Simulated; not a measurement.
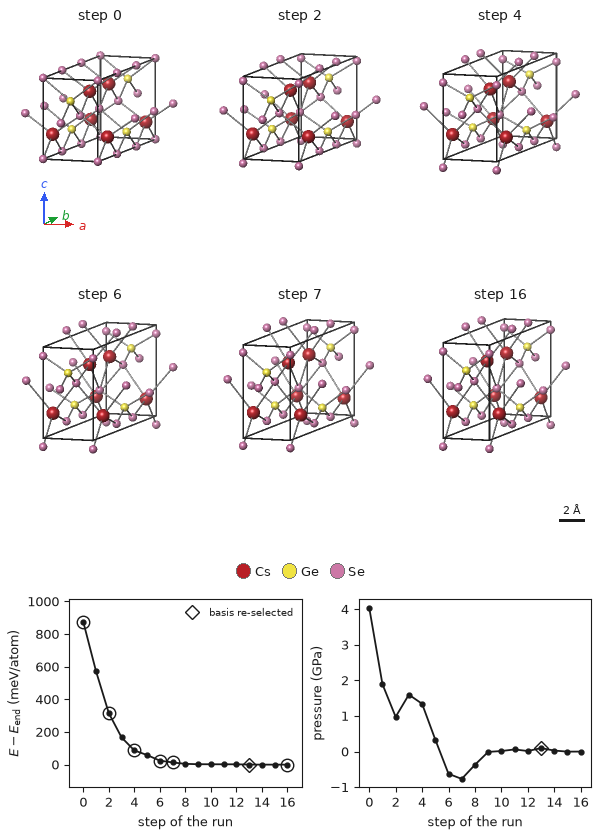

Frames of a relaxation of a crystal of Cs2GeSe3 (built on the Cu2GeS3-44 type type), marked on the history of the run. The picture is a ball-and-stick view of the conventional cell (2 times the calculation's cell), seen slightly off an axis. Lengths and directions refer to the drawn axes.

Computed with DFT, PBEsol, plane waves, PAW.

Input
```yaml
crystal:
  lattice:
    - [-2.40993053, 7.14671198, 3.39073591]
    - [2.40993053, -7.14671198, 3.39073591]
    - [2.40993053, 7.14671198, -3.39073591]
  atoms:
    - { symbol: Cs, position: [0.42682841, 0.26013273, 0.16669568] }
    - { symbol: Cs, position: [0.09343705, 0.26013273, 0.83330432] }
    - { symbol: Ge, position: [0.72944476, 0.22944476, 0.5] }
    - { symbol: Se, position: [0.33632323, 0.00413912, 0.33218411] }
    - { symbol: Se, position: [0.67195501, 0.00413912, 0.66781589] }
    - { symbol: Se, position: [0.00100953, 0.00100953, 0.0] }
kpoints:
  mp_grid: { grid: [6, 6, 6] }
hamiltonian:
  xc: pbesol
scf:
  occupations: { method: fermi_dirac, width: 0.03 }
relax:
  f_tol: 0.01
  cell: {}
  max_steps: 120
```

Run as
```bash
dft run input.yaml --threads 2 --pin off --max-ram 2211MiB --backend cpu --events-out ev --progress --plain --runs-dir out
```

**Describe the path.**

The run was cut off at its time limit before the relaxation converged, so the last structure is only a point on the way. Over 15 accepted moves (16 points after the start) the energy falls by 874 meV per atom. The largest force component goes from 2.9 to 0.0033 eV/Å. The pressure goes from 4.04 to 0.00 GPa. At 1 point the geometry stayed and the basis and grid were re-selected for the new cell (energy shift of 1.7 meV per atom at most each time). The largest moves relative to the cell, 0.81 Å, are those of Se4 and Se5. Se5 goes along [0 −1 2]. Largest moves by element: Se 0.81 Å, Cs 0.21 Å, Ge 0.08 Å. The volume changes by +5.8 %, with a 4.820 → 4.077 Å (−15.4 %), b 14.293 → 15.228 Å (+6.5 %), c 6.781 → 7.965 Å (+17.4 %). Some distances before and after: Cs1–Se6 2.961 → 3.566 Å, Ge3–Se4 2.844 → 2.289 Å, Cs1–Se4 2.934 → 3.437 Å, Cs1–Se5 2.923 → 3.418 Å. Bond angles that change, for instance: Cs2–Se4–Cs2 111.0° → 73.2°, Se4–Cs2–Se4 111.0° → 73.2°, Cs1–Se6–Cs2 107.2° → 86.0°. The space group stays Imm2 (No. 44). Cost: 9.2 min on 2 threads of Intel(R) Xeon(R) Platinum 8259CL CPU @ 2.50GHz (Skylake/Cascade Lake), with other jobs on the host, peak memory 0.82 GiB. From step 0 to 2: Se atoms move most (0.38 Å), volume +4.7 %, energy −559 meV per atom. From step 2 to 4: Se atoms move most (0.35 Å), volume +2.1 %, energy −228 meV per atom. From step 4 to 6: Cs and Se atoms move most (0.11 Å), volume +5.2 %, energy −62.7 meV per atom. From step 6 to 7: Ge and Se atoms move most (0.11 Å), volume −1.7 %, energy −11.1 meV per atom. From step 7 to 16: Cs and Se atoms move most (0.07 Å), volume −4.2 %, energy −13.5 meV per atom.
